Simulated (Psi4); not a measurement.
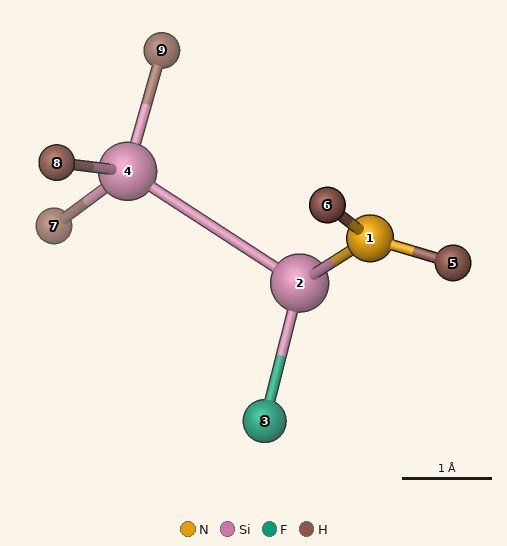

The structure as given in the input (ball-and-stick view, seen at a tilt; atoms are numbered from 1 in the order of the input).

Si₂NH₅F: property calculation (part 1 of 2)

Si₂NH₅F, multiplicity 2, SMILES N[Si](F)[SiH3], computed with HF/cc-pVTZ-F12, UHF (Psi4 1.11).

The geometry comes from this level: PBE0-D4/def2-TZVP.

The input (run.py):
```python
import psi4

psi4.set_memory('1600 MB')
psi4.set_num_threads(1)
psi4.core.set_output_file('output.dat', False)

geom = psi4.geometry("""
0 2
N     -0.977000     1.372900    -0.683600
Si    -0.847900    -0.322400    -0.578100
F     -0.495500    -1.010700    -1.997200
Si     0.823900    -0.883000     0.969100
H     -1.742300     1.833700    -1.147400
H     -0.198200     1.993200    -0.528800
H      1.132000    -2.331800     0.856500
H      2.078500    -0.103500     0.756900
H      0.315000    -0.594800     2.335600
units angstrom
symmetry c1
""")

psi4.set_options(dict(basis='cc-pVTZ-F12', reference='uhf', puream=True, scf_type='df', maxiter=100))

result, w = psi4.energy("scf", return_wfn=True)
psi4.oeprop(w, "DIPOLE", "QUADRUPOLE", "MULLIKEN_CHARGES", "LOWDIN_CHARGES", title="SCF")
print('E =', round(result, 9))
for k, v in sorted(psi4.core.scalar_variables().items()):
    print(f'{k:45s} {v:18.10f}')
```

Hardware: 1 thread of Intel Xeon @ 2.90GHz (Ice Lake), 16 GiB of memory available, shared host.

Launch command:
```bash
python run.py
```

The program's output:
```
=> Loading Basis Set <=

    Name: CC-PVTZ-F12
    Role: ORBITAL
    Keyword: BASIS

         ---------------------------------------------------------
                                   SCF
                              UHF Reference
                        1 Threads,   1525 MiB Core
         ---------------------------------------------------------

  ==> Geometry <==

    Molecular point group: c1
    Full point group: C1

    Geometry (in Angstrom), charge = 0, multiplicity = 2:

       Center              X                  Y                   Z               Mass
    ------------   -----------------  -----------------  -----------------  -----------------
         N           -0.741148262401     1.722891048897    -0.318827960706    14.003074004430
         SI          -0.612048262401     0.027591048897    -0.213327960706    27.976926534650
         F           -0.259648262401    -0.660708951103    -1.632427960706    18.998403162730
         SI           1.059751737599    -0.533008951103     1.333872039294    27.976926534650
         H           -1.506448262401     2.183691048897    -0.782627960706     1.007825032230
         H            0.037651737599     2.343191048897    -0.164027960706     1.007825032230
         H            1.367851737599    -1.981808951103     1.221272039294     1.007825032230
         H            2.314351737599     0.246491048897     1.121672039294     1.007825032230
         H            0.550851737599    -0.244808951103     2.700372039294     1.007825032230

  Running in c1 symmetry.

  Rotational constants: A =      0.20502  B =      0.09643  C =      0.07122 [cm^-1]
  Rotational constants: A =   6146.34119  B =   2890.83479  C =   2135.23960 [MHz]
  Nuclear repulsion =  214.477804544524560

  Charge       = 0
  Multiplicity = 2
  Electrons    = 49
  Nalpha       = 25
  Nbeta        = 24

  ==> Algorithm <==

  SCF Algorithm Type is DF.
  DIIS enabled.
  MOM disabled.
  Fractional occupation disabled.
  Guess Type is SAD.
  Energy threshold   = 1.00e-06
  Density threshold  = 1.00e-06
  Integral threshold = 1.00e-12

  ==> Primary Basis <==

  Basis Set: CC-PVTZ-F12
    Blend: CC-PVTZ-F12
    Number of shells: 114
    Number of basis functions: 320
    Number of Cartesian functions: 363
    Spherical Harmonics?: true
    Max angular momentum: 3

   => Loading Basis Set <=

    Name: (CC-PVTZ-F12 AUX)
    Role: JKFIT
    Keyword: DF_BASIS_SCF

  ==> Integral Setup <==

  DFHelper Memory: AOs need 0.578 GiB; user supplied 1.118 GiB.
  SCF_SUBTYPE=INCORE selected. In-core MEM_DF algorithm will be used.
  Using in-core AOs.

  ==> MemDFJK: Density-Fitted J/K Matrices <==

    J tasked:                   Yes
    K tasked:                   Yes
    wK tasked:                   No
    Memory [MiB]:              1144
    Algorithm:                 Core
    Schwarz Cutoff:           1E-12
    Mask sparsity (%):       5.8711
    Fitting Condition:        1E-10

   => Auxiliary Basis Set <=

  Basis Set: (CC-PVTZ-F12 AUX)
    Blend: CC-PVQZ-JKFIT
    Number of shells: 201
    Number of basis functions: 763
    Number of Cartesian functions: 996
    Spherical Harmonics?: true
    Max angular momentum: 5

  Minimum eigenvalue in the overlap matrix is 1.5384631784E-04.
  Reciprocal condition number of the overlap matrix is 1.5427392703E-05.
    Using symmetric orthogonalization.

  ==> Pre-Iterations <==

  SCF Guess: Superposition of Atomic Densities via on-the-fly atomic UHF (no occupation information).

   -------------------------
    Irrep   Nso     Nmo
   -------------------------
     A        320     320
   -------------------------
    Total     320     320
   -------------------------

  ==> Iterations <==

                           Total Energy        Delta E     RMS |[F,P]|

   @DF-UHF iter SAD:  -733.78946828214339   -7.33789e+02   0.00000e+00
   @DF-UHF iter   1:  -734.67323327907138   -8.83765e-01   1.83538e-03 DIIS/ADIIS
   @DF-UHF iter   2:  -734.79071084335681   -1.17478e-01   1.04747e-03 DIIS/ADIIS
   @DF-UHF iter   3:  -734.83128185702503   -4.05710e-02   1.61159e-04 DIIS/ADIIS
   @DF-UHF iter   4:  -734.83463375223130   -3.35190e-03   5.20969e-05 DIIS
   @DF-UHF iter   5:  -734.83508436037278   -4.50608e-04   1.71087e-05 DIIS
   @DF-UHF iter   6:  -734.83513847256620   -5.41122e-05   8.30293e-06 DIIS
   @DF-UHF iter   7:  -734.83514753668180   -9.06412e-06   3.40506e-06 DIIS
   @DF-UHF iter   8:  -734.83515084505950   -3.30838e-06   1.36721e-06 DIIS
   @DF-UHF iter   9:  -734.83515146993636   -6.24877e-07   5.27610e-07 DIIS
  Energy and wave function converged.

  ==> Post-Iterations <==

   @Spin Contamination Metric:   8.495408878E-03
   @S^2 Expected:                7.500000000E-01
   @S^2 Observed:                7.584954089E-01
   @S   Expected:                5.000000000E-01
   @S   Observed:                5.000000000E-01

    Orbital Energies [Eh]
    ---------------------

    Alpha Occupied:

       1A    -68.818149     2A    -68.775414     3A    -26.273130
       4A    -15.552348     5A     -6.160513     6A     -6.124752
       7A     -4.272729     8A     -4.264336     9A     -4.263551
      10A     -4.231684    11A     -4.230500    12A     -4.230260
      13A     -1.576008    14A     -1.154675    15A     -0.772881
      16A     -0.719630    17A     -0.678640    18A     -0.663361
      19A     -0.655239    20A     -0.639076    21A     -0.494556
      22A     -0.488834    23A     -0.463045    24A     -0.432193
      25A     -0.323238

    Alpha Virtual:

      26A      0.034136    27A      0.038434    28A      0.047890
      29A      0.049711    30A      0.061844    31A      0.063793
      32A      0.065309    33A      0.106922    34A      0.111523
      35A      0.121456    36A      0.125621    37A      0.132660
      38A      0.146667    39A      0.154101    40A      0.164654
      41A      0.182432    42A      0.200900    43A      0.211835
      44A      0.228036    45A      0.233627    46A      0.246204
      47A      0.255019    48A      0.261740    49A      0.267294
      50A      0.280673    51A      0.282822    52A      0.289320
      53A      0.306408    54A      0.319937    55A      0.345883
      56A      0.355757    57A      0.366632    58A      0.372991
      59A      0.391428    60A      0.411963    61A      0.421728
      62A      0.452153    63A      0.470701    64A      0.485194
      65A      0.496265    66A      0.498198    67A      0.539378
      68A      0.549227    69A      0.556528    70A      0.562431
      71A      0.588173    72A      0.600131    73A      0.603992
      74A      0.634654    75A      0.637975    76A      0.640698
      77A      0.657066    78A      0.672785    79A      0.684361
      80A      0.715834    81A      0.737168    82A      0.739154
      83A      0.764683    84A      0.777111    85A      0.781225
      86A      0.807888    87A      0.813812    88A      0.843391
      89A      0.867915    90A      0.886057    91A      0.893119
      92A      0.926101    93A      0.937984    94A      0.961893
      95A      0.979566    96A      0.993287    97A      1.002794
      98A      1.017240    99A      1.024078   100A      1.025009
     101A      1.029033   102A      1.032796   103A      1.042679
     104A      1.059225   105A      1.069371   106A      1.091909
     107A      1.109027   108A      1.122461   109A      1.126138
     110A      1.133817   111A      1.148765   112A      1.164655
     113A      1.191589   114A      1.211032   115A      1.212664
     116A      1.242610   117A      1.264365   118A      1.289927
     119A      1.298751   120A      1.319836   121A      1.330634
     122A      1.339394   123A      1.367873   124A      1.395710
     125A      1.440189   126A      1.459305   127A      1.494432
     128A      1.542612   129A      1.564813   130A      1.596405
     131A      1.615381   132A      1.637211   133A      1.666627
     134A      1.680154   135A      1.704172   136A      1.718270
     137A      1.756392   138A      1.794734   139A      1.809219
     140A      1.813938   141A      1.836906   142A      1.845260
     143A      1.854989   144A      1.873949   145A      1.880541
     146A      1.891667   147A      1.897495   148A      1.907791
     149A      1.933720   150A      1.941429   151A      1.953440
     152A      1.967518   153A      1.990376   154A      1.998844
     155A      2.013911   156A      2.058821   157A      2.065938
     158A      2.103244   159A      2.131029   160A      2.134818
     161A      2.138034   162A      2.156129   163A      2.166496
     164A      2.183740   165A      2.203604   166A      2.227322
     167A      2.246365   168A      2.252948   169A      2.303207
     170A      2.324435   171A      2.346440   172A      2.349118
     173A      2.372275   174A      2.401145   175A      2.422212
     176A      2.448011   177A      2.474873   178A      2.477383
     179A      2.491421   180A      2.516685   181A      2.522035
     182A      2.581725   183A      2.601303   184A      2.633745
     185A      2.667926   186A      2.693533   187A      2.705111
     188A      2.706963   189A      2.752479   190A      2.763216
     191A      2.785442   192A      2.798785   193A      2.829377
     194A      2.864742   195A      2.904978   196A      2.912814
     197A      2.926791   198A      2.971602   199A      2.985931
     200A      3.004702   201A      3.045541   202A      3.072492
     203A      3.105447   204A      3.168415   205A      3.188393
     206A      3.209986   207A      3.221766   208A      3.244204
     209A      3.313584   210A      3.325693   211A      3.372990
     212A      3.475174   213A      3.491605   214A      3.524738
     215A      3.547690   216A      3.567581   217A      3.579407
     218A      3.621827   219A      3.637355   220A      3.654290
     221A      3.734677   222A      3.780467   223A      3.793895
     224A      3.862934   225A      3.891878   226A      3.919764
     227A      4.102758   228A      4.144566   229A      4.260617
     230A      4.279294   231A      4.455982   232A      4.468578
     233A      4.592572   234A      4.616795   235A      4.685867
     236A      4.695023   237A      4.766047   238A      4.784046
     239A      4.792895   240A      4.948125   241A      5.053028
     242A      5.095225   243A      5.216326   244A      5.401548
     245A      5.408277   246A      5.438803   247A      5.461719
     248A      5.477528   249A      5.552791   250A      5.555600
     251A      5.561168   252A      5.613490   253A      5.794600
     254A      5.987076   255A      6.035142   256A      6.094251
     257A      6.106738   258A      6.117572   259A      6.261221
     260A      6.436264   261A      6.588340   262A      6.687380
     263A      6.695896   264A      6.808643   265A      7.234293
     266A      7.403881   267A      7.896958   268A      8.125634
     269A      8.266431   270A      8.315385   271A      8.715267
     272A      8.757671   273A      9.193518   274A      9.454257
     275A      9.896143   276A      9.932915   277A      9.966751
     278A     10.004782   279A     10.043179   280A     10.079096
     281A     10.151606   282A     10.177184   283A     10.261978
     284A     10.343509   285A     10.533524   286A     10.600799
     287A     10.665169   288A     11.239059   289A     11.315083
     290A     11.346679   291A     11.353757   292A     11.426582
     293A     11.443583   294A     11.491640   295A     11.538446
     296A     11.609351   297A     11.639925   298A     11.794360
     299A     11.928600   300A     11.987758   301A     13.266099
     302A     13.681441   303A     13.691932   304A     13.896200
     305A     13.961316   306A     14.017576   307A     18.748820
     308A     18.877339   309A     18.948094   310A     18.955220
     311A     18.969275   312A     19.043474   313A     29.561955
     314A     30.095525   315A     30.257041   316A     32.176739
     317A     46.879300   318A     46.905607   319A     47.564789
     320A     54.418994

    Beta Occupied:

       1A    -68.812254     2A    -68.774597     3A    -26.269751
       4A    -15.551024     5A     -6.151700     6A     -6.123510
       7A     -4.260643     8A     -4.260253     9A     -4.251906
      10A     -4.230038    11A     -4.229811    12A     -4.228817
      13A     -1.566612    14A     -1.149198    15A     -0.753752
      16A     -0.709902    17A     -0.672465    18A     -0.656005
      19A     -0.637791    20A     -0.627026    21A     -0.489720
      22A     -0.487300    23A     -0.442919    24A     -0.419317

    Beta Virtual:
```

Cost: the Psi4 run behind this (9 atoms in its input) took 11 s on one thread of Intel Xeon Platinum 8375C (Ice Lake). The machine was shared, so the time is rough.
